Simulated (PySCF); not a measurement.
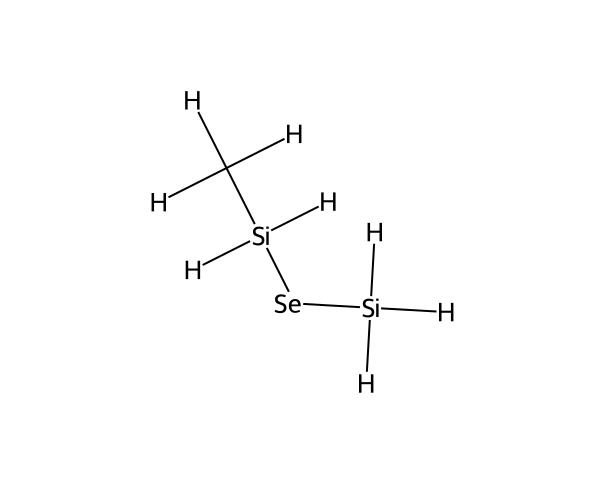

Simulated data, not a measurement (program: PySCF).

Question: Give its SMILES.

Answer: C[SiH2][Se][SiH3]

Question: What is the molecular formula?

Answer: CH8SeSi2.

Question: An optimisation with PBE0-D3(BJ)/def2-SVP gave a structure of which point group?

Answer: C1. Other conformers may differ.

Cost: the PBE0-D3(BJ)/def2-SVP geometry optimisation behind this (12 atoms in its input) needed 34 s of wall time on one thread of Arm Neoverse V2, with a peak memory of 0.52 GiB. The host was shared with other jobs, which can slow a run.
